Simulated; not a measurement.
# Band structure of black arsenene monolayer in an electric field

Black arsenene monolayer, with a = 4.512 Å and b = 3.698 Å in the plane. Computed with PBE (a plane-wave cutoff of 420 eV and 10 × 12 × 1 k-points). The field stands at right angles to the layer. Each panel has its zero at its own valence-band top.

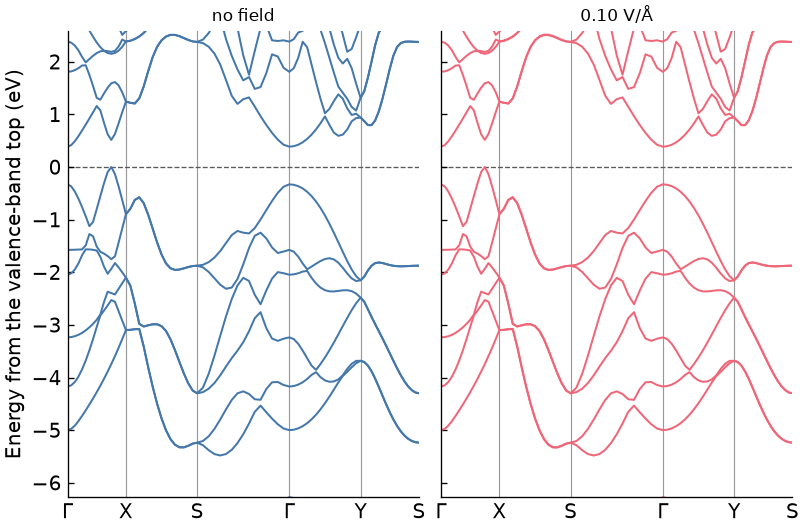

| field | gap on the path (eV) | smallest vertical gap (eV) | valence top | conduction bottom |
| --- | --- | --- | --- | --- |
| no field | 0.39 | 0.52 | between X and Γ (about 25 % of the way from X) | Γ |
| 0.10 V/Å | 0.39 | 0.52 | between X and Γ (about 25 % of the way from X) | Γ |

The gap on this path changes by less than 0.01 eV. PBE as a rule gives too small a gap, so the measured one is probably larger. The run leaves out spin–orbit coupling, which splits some of these bands by up to a few tenths of an eV.

Wall times of the underlying runs (PBE-D3(BJ), As, 4 atoms, k-mesh 10×12×1, cutoff 420 eV), all on 2 threads of Arm Neoverse V1, shared host:

| run | wall time |
| --- | --- |
| SCF, bands and DOS | 47 s |
| SCF and bands | 46 s |
